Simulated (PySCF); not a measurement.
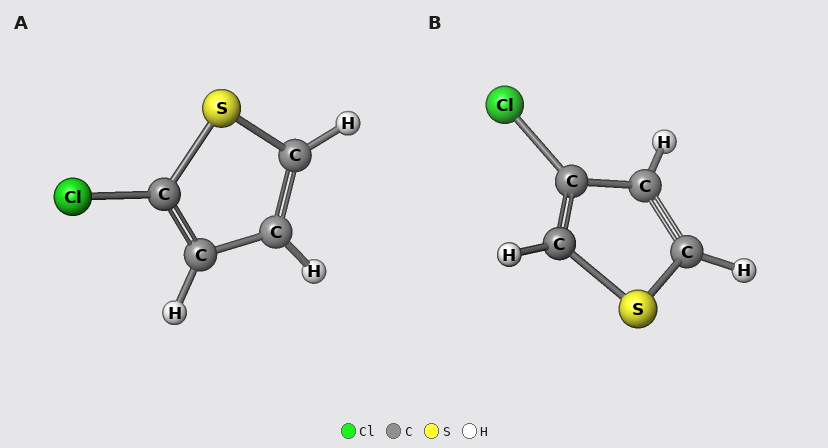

2 stationary structures of one formula. Geometries: GFN2-xTB. Electronic energies: PBE0/pcSseg-1 (PySCF 2.14.0), without zero-point energy. No frequency run is at hand to confirm each as a minimum.

Question: How are they related?

Answer: They are constitutional isomers of C4H3ClS: A `Clc1cccs1`, B `Clc1ccsc1`.

Question: Which is lowest in energy, and by how much?

Answer: B is lowest; A lies 2.2 kcal/mol above it.

Run times: of two timed runs behind this (PBE0/pcSseg-1 NMR shielding), the shorter took 11 s of wall time and the longer 15 s, on one thread of Intel Xeon at 2.3 GHz (where recorded). Some shared hosts.
